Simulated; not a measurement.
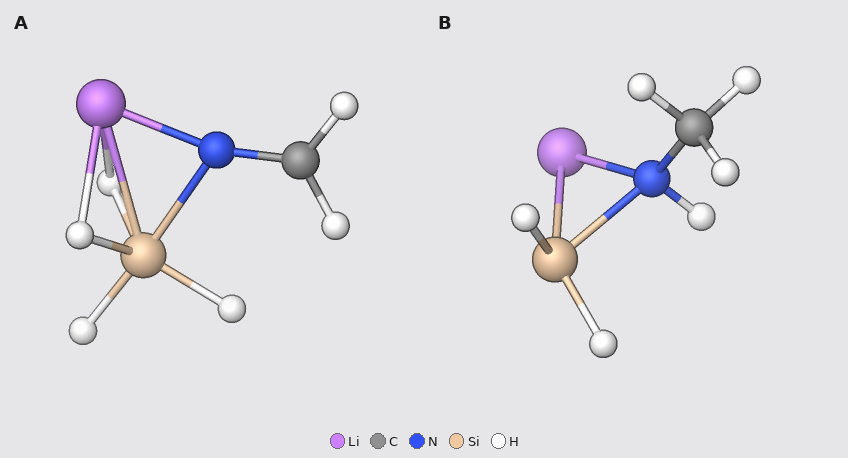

2 stationary structures of one formula. Geometries: PBE0-D4/def2-TZVP. Electronic energies: RHF-CCSD(T) (frozen core)/def2-TZVPP, without zero-point energy. No frequency run is at hand to confirm each as a minimum. Each is one conformer, not always the lowest.

**Rank them by energy, lowest first.**

B is lowest; A lies 76.1 kJ/mol above it.

Give E(B) − E(A) in kJ/mol at these levels too: PBE0-D4/def2-TZVPP; ωB97M-V/def2-TZVPP; PBE0-D4/def2-TZVP; r2SCAN-D4/def2-TZVPP; PBE-D4/def2-TZVPP; B3LYP-D4/def2-TZVPP; RHF-CCSD(T) (frozen core)/def2-TZVPP.

```csv
level,E(B) − E(A) (kJ/mol)
PBE0-D4/def2-TZVPP,−86.9
ωB97M-V/def2-TZVPP,−78.6
PBE0-D4/def2-TZVP,−86.6
r2SCAN-D4/def2-TZVPP,−74.6
PBE-D4/def2-TZVPP,−76.2
B3LYP-D4/def2-TZVPP,−72.2
RHF-CCSD(T) (frozen core)/def2-TZVPP,−76.1
```

Run times: 14 timed runs behind this (inputs of 10 atoms) took 2.5 to 71 s of wall time each (median 5.2 s), on 2 threads of Arm Neoverse V2. The hosts were shared, so the times are rough. The program was a development build.
